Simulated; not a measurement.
# Molecular dynamics of TiCl$_{3}$F (part 1 of 2)

- system: TiCl$_{3}$F
- method: RKS BLYP-D4/def2-SVP

One setting was made poor on purpose. It belongs to a series of runs on one base structure; here: dynamics from the last frame of an earlier run.

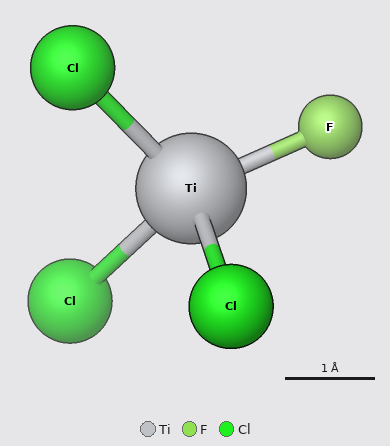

Fig. 1: The starting structure (ball-and-stick view, seen at a tilt). Sticks mark near contacts. Bond lengths as drawn: Cl–Ti 2.10 to 2.36 Å and F–Ti 1.78 Å.

### Input
```yaml
crystal:
  periodic: [false, false, false]
  atoms:
    - { symbol: Ti, position_ang: [0.017479, -0.106809, 0.143076] }
    - { symbol: F, position_ang: [0.057672, 0.226944, 1.888345] }
    - { symbol: Cl, position_ang: [1.893146, -0.003579, -0.789878] }
    - { symbol: Cl, position_ang: [-1.004112, 1.810364, -0.777505] }
    - { symbol: Cl, position_ang: [-0.941152, -1.784189, -0.981546] }
basis:
  gaussian: { orbitals: def2-SVP }
hamiltonian:
  xc: blyp
  dispersion: d4
md:
  timestep: 6.0
  n_steps: 40
  ensemble: nve
  temperature: 1500.0
  initial_velocities: maxwell_boltzmann
  seed: 806802
```

Launch command:
```bash
dft run input.yaml --threads 2 --pin off --max-ram 3072MiB --backend cpu --events-out ev --progress --plain --runs-dir out
```

### Log
```
Engine: dft, aarch64-unknown-linux-gnu
Functional definition: BLYP
  parameter beta = 0.0042
  parameter a = 0.04918
  parameter b = 0.132
  parameter c = 0.2533
  parameter d = 0.349
  exchange = b88_x(beta = beta)
  correlation = lyp_c(a = a, b = b, c = c, d = d)
1113 factors; their error is unknown
mean field evaluation 1: about -63388.1578 eV, gradient 4.0e1 eV
mean field evaluation 2: about -63161.0399 eV, gradient 3.8e2 eV
mean field evaluation 4: about -63385.4283 eV, gradient 5.1e1 eV
mean field evaluation 8: about -63390.9597 eV, gradient 9.6e-2 eV
mean field -63390.95979454 eV, -2329.5748045137 hartree, gradient 1.1e-5 eV, S^2 0.000000; 0 other end points of the search recorded, 0 dependent functions left out
the calculation of the forces begins
reference -63390.96024243 eV, -2329.5748209733 hartree; 41, 41 occupied and 58, 58 virtual orbitals, 1113 factors
md step     0: t =     0.00 fs  T =  1500.0 K  F+E_penalty+E_count = -63391.35905287 eV  E_kin = 0.581670 eV  conserved = -63390.77738288 eV  (50 SCF iters)
these checks for a lower state are left out or cut short: starts, cluster_reference, orbital_swaps, neighbouring_geometries, increment
1113 factors; their error is unknown
mean field evaluation 16: about -63390.9930 eV, gradient 4.2e-2 eV
mean field -63390.99296838 eV, -2329.5760236297 hartree, gradient 1.3e-5 eV, S^2 0.000000; 0 other end points of the search recorded, 0 dependent functions left out
[... from here on the field's lines of each further geometry are left out, up to the last ...]
md step     1: t =     6.00 fs  T =  1593.9 K  F+E_penalty+E_count = -63391.39139390 eV  E_kin = 0.618087 eV  conserved = -63390.77330726 eV  (39 SCF iters, 5 dispersion substeps)
md step     2: t =    12.00 fs  T =  1905.3 K  F+E_penalty+E_count = -63391.52003283 eV  E_kin = 0.738856 eV  conserved = -63390.78117677 eV  (36 SCF iters, 5 dispersion substeps)
md step     3: t =    18.00 fs  T =  2167.4 K  F+E_penalty+E_count = -63391.63285141 eV  E_kin = 0.840462 eV  conserved = -63390.79238932 eV  (38 SCF iters, 5 dispersion substeps)
md step     4: t =    24.00 fs  T =  2035.5 K  F+E_penalty+E_count = -63391.57822642 eV  E_kin = 0.789321 eV  conserved = -63390.78890555 eV  (36 SCF iters, 5 dispersion substeps)
md step     5: t =    30.00 fs  T =  1643.8 K  F+E_penalty+E_count = -63391.41175161 eV  E_kin = 0.637433 eV  conserved = -63390.77431909 eV  (38 SCF iters, 5 dispersion substeps)
md step     6: t =    36.00 fs  T =  1446.7 K  F+E_penalty+E_count = -63391.33393445 eV  E_kin = 0.560989 eV  conserved = -63390.77294513 eV  (33 SCF iters, 5 dispersion substeps)
md step     7: t =    42.00 fs  T =  1509.1 K  F+E_penalty+E_count = -63391.36861214 eV  E_kin = 0.585209 eV  conserved = -63390.78340290 eV  (35 SCF iters, 5 dispersion substeps)
md step     8: t =    48.00 fs  T =  1515.4 K  F+E_penalty+E_count = -63391.37291589 eV  E_kin = 0.587652 eV  conserved = -63390.78526401 eV  (34 SCF iters, 5 dispersion substeps)
md step     9: t =    54.00 fs  T =  1353.3 K  F+E_penalty+E_count = -63391.30570697 eV  E_kin = 0.524766 eV  conserved = -63390.78094115 eV  (33 SCF iters, 5 dispersion substeps)
md step    10: t =    60.00 fs  T =  1126.3 K  F+E_penalty+E_count = -63391.21782889 eV  E_kin = 0.436767 eV  conserved = -63390.78106226 eV  (38 SCF iters, 5 dispersion substeps)
md step    11: t =    66.00 fs  T =   869.0 K  F+E_penalty+E_count = -63391.11782638 eV  E_kin = 0.336985 eV  conserved = -63390.78084124 eV  (38 SCF iters, 5 dispersion substeps)
md step    12: t =    72.00 fs  T =   649.9 K  F+E_penalty+E_count = -63391.02620788 eV  E_kin = 0.252023 eV  conserved = -63390.77418439 eV  (34 SCF iters, 5 dispersion substeps)
md step    13: t =    78.00 fs  T =   663.6 K  F+E_penalty+E_count = -63391.03184770 eV  E_kin = 0.257342 eV  conserved = -63390.77450532 eV  (35 SCF iters, 5 dispersion substeps)
md step    14: t =    84.00 fs  T =   880.4 K  F+E_penalty+E_count = -63391.12394493 eV  E_kin = 0.341405 eV  conserved = -63390.78254024 eV  (34 SCF iters, 5 dispersion substeps)
md step    15: t =    90.00 fs  T =  1047.5 K  F+E_penalty+E_count = -63391.18961986 eV  E_kin = 0.406185 eV  conserved = -63390.78343445 eV  (34 SCF iters, 5 dispersion substeps)
md step    16: t =    96.00 fs  T =  1089.8 K  F+E_penalty+E_count = -63391.20401362 eV  E_kin = 0.422586 eV  conserved = -63390.78142777 eV  (33 SCF iters, 5 dispersion substeps)
md step    17: t =   102.00 fs  T =  1079.0 K  F+E_penalty+E_count = -63391.19712217 eV  E_kin = 0.418411 eV  conserved = -63390.77871101 eV  (34 SCF iters, 5 dispersion substeps)
md step    18: t =   108.00 fs  T =  1142.6 K  F+E_penalty+E_count = -63391.21755398 eV  E_kin = 0.443067 eV  conserved = -63390.77448695 eV  (34 SCF iters, 5 dispersion substeps)
md step    19: t =   114.00 fs  T =  1400.9 K  F+E_penalty+E_count = -63391.32191939 eV  E_kin = 0.543237 eV  conserved = -63390.77868209 eV  (33 SCF iters, 5 dispersion substeps)
md step    20: t =   120.00 fs  T =  1724.4 K  F+E_penalty+E_count = -63391.45432748 eV  E_kin = 0.668693 eV  conserved = -63390.78563469 eV  (35 SCF iters, 5 dispersion substeps)
md step    21: t =   126.00 fs  T =  1894.3 K  F+E_penalty+E_count = -63391.51858847 eV  E_kin = 0.734577 eV  conserved = -63390.78401176 eV  (35 SCF iters, 5 dispersion substeps)
md step    22: t =   132.00 fs  T =  1921.2 K  F+E_penalty+E_count = -63391.52548345 eV  E_kin = 0.744987 eV  conserved = -63390.78049667 eV  (33 SCF iters, 5 dispersion substeps)
md step    23: t =   138.00 fs  T =  1901.1 K  F+E_penalty+E_count = -63391.51927679 eV  E_kin = 0.737198 eV  conserved = -63390.78207857 eV  (36 SCF iters, 5 dispersion substeps)
md step    24: t =   144.00 fs  T =  1841.4 K  F+E_penalty+E_count = -63391.49394770 eV  E_kin = 0.714067 eV  conserved = -63390.77988053 eV  (34 SCF iters, 5 dispersion substeps)
md step    25: t =   150.00 fs  T =  1836.7 K  F+E_penalty+E_count = -63391.48772447 eV  E_kin = 0.712226 eV  conserved = -63390.77549875 eV  (34 SCF iters, 5 dispersion substeps)
md step    26: t =   156.00 fs  T =  1985.3 K  F+E_penalty+E_count = -63391.55171271 eV  E_kin = 0.769854 eV  conserved = -63390.78185920 eV  (34 SCF iters, 5 dispersion substeps)
md step    27: t =   162.00 fs  T =  2084.9 K  F+E_penalty+E_count = -63391.59762544 eV  E_kin = 0.808487 eV  conserved = -63390.78913828 eV  (38 SCF iters, 5 dispersion substeps)
md step    28: t =   168.00 fs  T =  1889.9 K  F+E_penalty+E_count = -63391.51869300 eV  E_kin = 0.732866 eV  conserved = -63390.78582690 eV  (31 SCF iters, 5 dispersion substeps)
md step    29: t =   174.00 fs  T =  1481.3 K  F+E_penalty+E_count = -63391.35210202 eV  E_kin = 0.574413 eV  conserved = -63390.77768904 eV  (38 SCF iters, 5 dispersion substeps)
md step    30: t =   180.00 fs  T =  1121.4 K  F+E_penalty+E_count = -63391.20952418 eV  E_kin = 0.434850 eV  conserved = -63390.77467426 eV  (39 SCF iters, 5 dispersion substeps)
md step    31: t =   186.00 fs  T =   935.4 K  F+E_penalty+E_count = -63391.13892447 eV  E_kin = 0.362738 eV  conserved = -63390.77618604 eV  (34 SCF iters, 5 dispersion substeps)
md step    32: t =   192.00 fs  T =   889.3 K  F+E_penalty+E_count = -63391.12202232 eV  E_kin = 0.344843 eV  conserved = -63390.77717902 eV  (32 SCF iters, 5 dispersion substeps)
md step    33: t =   198.00 fs  T =   931.8 K  F+E_penalty+E_count = -63391.13968761 eV  E_kin = 0.361338 eV  conserved = -63390.77834947 eV  (33 SCF iters, 5 dispersion substeps)
md step    34: t =   204.00 fs  T =   999.8 K  F+E_penalty+E_count = -63391.16978517 eV  E_kin = 0.387691 eV  conserved = -63390.78209427 eV  (33 SCF iters, 5 dispersion substeps)
md step    35: t =   210.00 fs  T =   972.2 K  F+E_penalty+E_count = -63391.16213597 eV  E_kin = 0.376987 eV  conserved = -63390.78514881 eV  (34 SCF iters, 5 dispersion substeps)
md step    36: t =   216.00 fs  T =   828.7 K  F+E_penalty+E_count = -63391.09787044 eV  E_kin = 0.321346 eV  conserved = -63390.77652419 eV  (32 SCF iters, 5 dispersion substeps)
md step    37: t =   222.00 fs  T =   897.0 K  F+E_penalty+E_count = -63391.11564067 eV  E_kin = 0.347837 eV  conserved = -63390.76780357 eV  (34 SCF iters, 5 dispersion substeps)
md step    38: t =   228.00 fs  T =  1387.2 K  F+E_penalty+E_count = -63391.32083745 eV  E_kin = 0.537932 eV  conserved = -63390.78290542 eV  (33 SCF iters, 5 dispersion substeps)
md step    39: t =   234.00 fs  T =  1850.9 K  F+E_penalty+E_count = -63391.51146848 eV  E_kin = 0.717743 eV  conserved = -63390.79372501 eV  (38 SCF iters, 5 dispersion substeps)
the calculation of the forces begins
reference -63391.11788248 eV, -2329.5806141383 hartree; 41, 41 occupied and 58, 58 virtual orbitals, 1113 factors
1113 factors; their error is unknown
mean field -63391.11743583 eV, -2329.5805977242 hartree, gradient 1.7e-5 eV, S^2 0.000000; 1 other end points of the search recorded, 0 dependent functions left out
the calculation of the forces begins
reference -63391.11788248 eV, -2329.5806141383 hartree; 41, 41 occupied and 58, 58 virtual orbitals, 1113 factors
md step    40: t =   240.00 fs  T =  1886.4 K  F+E_penalty+E_count = -63391.51855944 eV  E_kin = 0.731505 eV  conserved = -63390.78705401 eV  (30 SCF iters, 5 dispersion substeps)
```

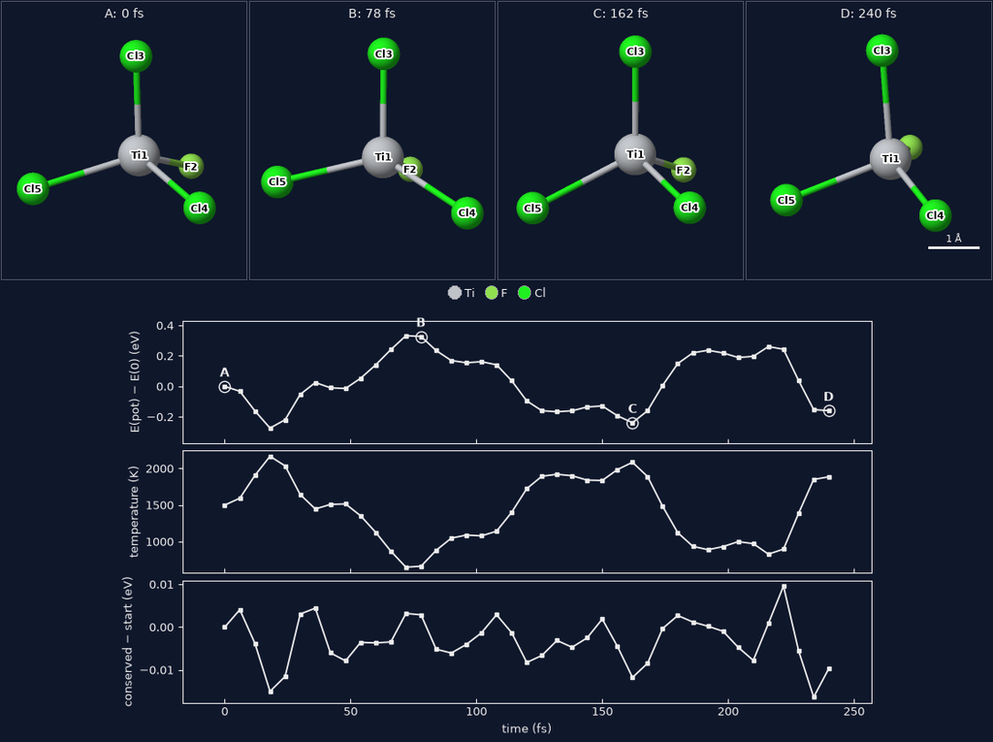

Fig. 2: Frames of the molecular dynamics (ball-and-stick, seen at a tilt) above the curves, on which the letters mark them. The trajectory kept here has 41 frames over 240 fs. The temperature starts at 1500 K, ranges from 650 to 2167 K and averages 1489 K over the second half. The potential energy ends 0.160 eV below its first value. The conserved quantity stays within 0.026 eV. After an unweighted best fit of the last frame on the first, the root-mean-square displacement is 0.32 Å.

```
Total energy: -63391.51900609 eV, -2329.5953551591 hartree
Atom 0 at    -0.030858     0.100077     0.076503 Å, force     1.190395    -1.761392    -0.609136 eV/Å
Atom 1 at     0.330639    -0.256358     1.756449 Å, force    -0.613434     0.517762     0.187741 eV/Å
Atom 2 at     2.060854     0.058001    -0.693011 Å, force    -0.537935     0.162952    -0.049876 eV/Å
Atom 3 at    -1.162283     1.643142    -0.937270 Å, force    -0.291921     0.846575     0.180557 eV/Å
Atom 4 at    -1.031710    -1.698888    -0.758072 Å, force     0.252896     0.234103     0.290714 eV/Å
Dipole moment:    -0.109837     0.160116     0.075735 e Å
```

### Trajectory as extended XYZ (Å, eV, eV/Å), 36 of the 41 frames kept, from step=0 to step=40
```
5
Properties=species:S:1:pos:R:3:forces:R:3 step=0 time_fs=0.0 energy=-63391.35905 temperature=1500.0
Ti    0.0175   -0.1068    0.1431   -2.2116   1.8203  -0.5005
F     0.0577    0.2269    1.8883   -0.0186  -0.5976  -0.6193
Cl    1.8931   -0.0036   -0.7899    1.5881   0.0265  -0.3399
Cl   -1.0041    1.8104   -0.7775    0.6205  -1.3942   0.7631
Cl   -0.9412   -1.7842   -0.9815    0.0217   0.1450   0.6965
5
Properties=species:S:1:pos:R:3:forces:R:3 step=1 time_fs=6.0 energy=-63391.39139 temperature=1593.9
Ti    0.0024   -0.0732    0.1118   -2.8528   1.2546  -0.1143
F     0.0716    0.1931    1.8639   -0.0423  -0.4967  -0.5821
Cl    1.8660   -0.0190   -0.7720    2.2996   0.0818  -0.6879
Cl   -0.9911    1.8521   -0.7581    0.5219  -1.3059   0.6306
Cl   -0.9140   -1.8378   -0.9636    0.0736   0.4662   0.7537
5
Properties=species:S:1:pos:R:3:forces:R:3 step=2 time_fs=12.0 energy=-63391.52003 temperature=1905.3
Ti   -0.0334   -0.0304    0.0796   -2.2990   0.4501  -0.1977
F     0.0848    0.1502    1.8289   -0.1197  -0.3483  -0.3624
Cl    1.8614   -0.0336   -0.7608    2.0861   0.1004  -0.6141
Cl   -0.9730    1.8811   -0.7324    0.2786  -0.9538   0.4138
Cl   -0.8862   -1.8869   -0.9382    0.0540   0.7516   0.7605
5
Properties=species:S:1:pos:R:3:forces:R:3 step=3 time_fs=18.0 energy=-63391.63285 temperature=2167.4
Ti   -0.0859    0.0156    0.0461   -0.7149  -0.7168  -0.3611
F     0.0957    0.1009    1.7872   -0.2391  -0.1842  -0.1525
Cl    1.8772   -0.0472   -0.7557    1.1188   0.1591  -0.2745
Cl   -0.9522    1.9007   -0.7027   -0.1308  -0.2386   0.0850
Cl   -0.8579   -1.9286   -0.9053   -0.0339   0.9805   0.7031
5
Properties=species:S:1:pos:R:3:forces:R:3 step=5 time_fs=30.0 energy=-63391.41175 temperature=1643.8
Ti   -0.1933    0.0815   -0.0274    2.4390  -3.2343   0.2156
F     0.1020   -0.0047    1.6962   -0.4975   0.1376  -0.1322
Cl    1.9316   -0.0687   -0.7506   -0.6353   0.3708   0.1403
Cl   -0.9193    1.9431   -0.6448   -0.9830   1.6434  -0.6002
Cl   -0.8035   -1.9818   -0.8203   -0.3231   1.0825   0.3765
5
Properties=species:S:1:pos:R:3:forces:R:3 step=6 time_fs=36.0 energy=-63391.33393 temperature=1446.7
Ti   -0.2253    0.0831   -0.0632    2.9637  -3.0259   0.2664
F     0.0926   -0.0551    1.6473   -0.5343   0.2291   0.0048
Cl    1.9529   -0.0745   -0.7467   -0.9980   0.4126   0.1517
Cl   -0.9156    1.9843   -0.6233   -0.9467   1.5606  -0.5534
Cl   -0.7802   -1.9924   -0.7713   -0.4846   0.8237   0.1305
5
Properties=species:S:1:pos:R:3:forces:R:3 step=7 time_fs=42.0 energy=-63391.36861 temperature=1509.1
Ti   -0.2359    0.0628   -0.0970    2.8177  -1.5179  -0.0233
F     0.0734   -0.1014    1.5985   -0.4708   0.2457   0.3688
Cl    1.9645   -0.0763   -0.7412   -1.0826   0.3894   0.1017
Cl   -0.9212    2.0408   -0.6072   -0.6084   0.5915  -0.2883
Cl   -0.7618   -1.9949   -0.7210   -0.6559   0.2914  -0.1589
5
Properties=species:S:1:pos:R:3:forces:R:3 step=8 time_fs=48.0 energy=-63391.37292 temperature=1515.4
Ti   -0.2259    0.0315   -0.1310    2.3528   0.3907  -0.2218
F     0.0456   -0.1431    1.5565   -0.3619   0.2455   0.7416
Cl    1.9655   -0.0742   -0.7348   -0.9225   0.3255   0.0082
Cl   -0.9327    2.1030   -0.5940   -0.2311  -0.5173  -0.0590
Cl   -0.7497   -1.9946   -0.6722   -0.8373  -0.4444  -0.4690
```

Time and hardware: the BLYP-D4/def2-SVP dynamics run behind this (5 atoms in its input) took 97 s of wall time on 2 threads of Arm Neoverse V1, with a peak memory of 0.15 GiB. The host was shared, and the program was a development build.
